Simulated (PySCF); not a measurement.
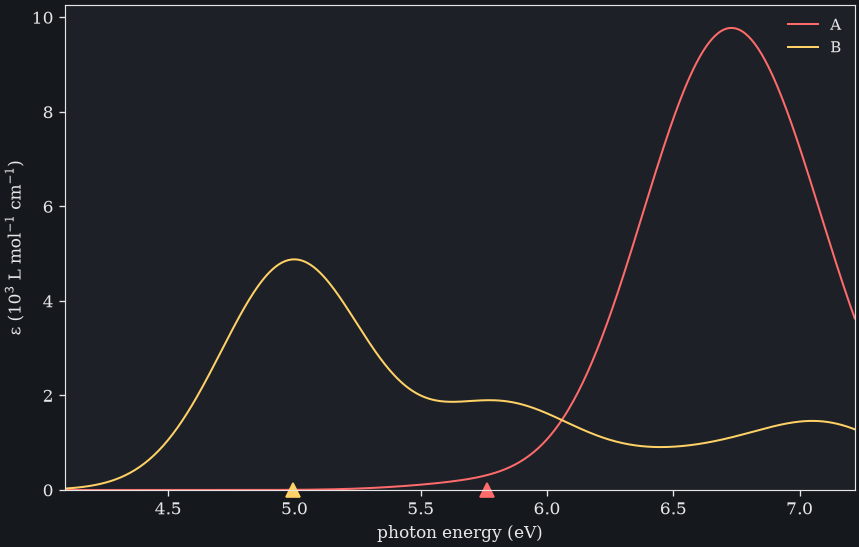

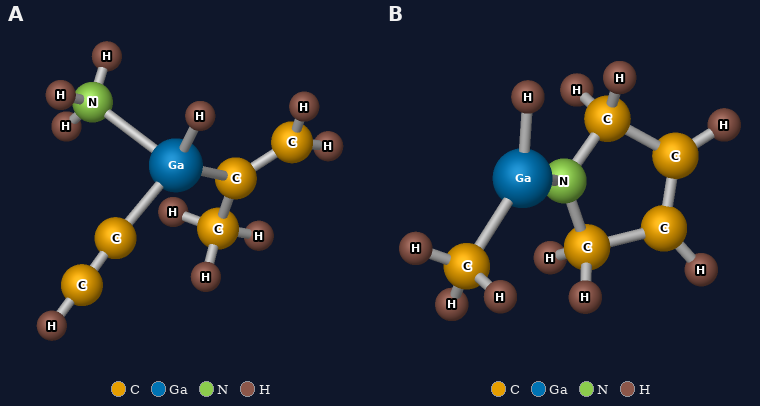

Related molecules: A is C₅H₁₀GaN, SMILES C#[C][Ga@H-]([NH3+])[C](=C)C, singlet; B is C₅H₁₀GaN, SMILES [CH3][GaH][N]1CC=CC1, singlet. Vertical TDDFT absorption, ωB97X-D/def2-SVPD, PySCF, at a GFN2-xTB geometry (no frequency check); Gaussians of 1/e half-width 0.40 eV, triangles mark S1, and the range ends where the computed states of one molecule run out.

How does the lowest singlet move?

A: 5.76 eV (f = 0.004, mixed, the largest part being HOMO → LUMO (43 %)); B: 4.99 eV (f = 0.120, mainly HOMO → LUMO (96 %)). From A to B it shifts 0.77 eV to the red, but one of these states is bright and the other nearly dark, so it isn't one band that moves.

And the brightest state of each within the range drawn?

A: S7 at 6.88 eV, f = 0.13; B: S1 at 4.99 eV, f = 0.12.

Caveats, for all or some of the runs: core orbitals are frozen in the response; one conformer of a flexible molecule; the tight-binding geometry is rougher than a DFT one and adds to the error.

Time and hardware: of two timed runs behind this (TDDFT wB97X-D/def2-SVPD; inputs of 17 atoms), the shorter took 1.9 min of wall time and the longer 2 min, on one thread of Arm Neoverse N1. The hosts were shared with other jobs.
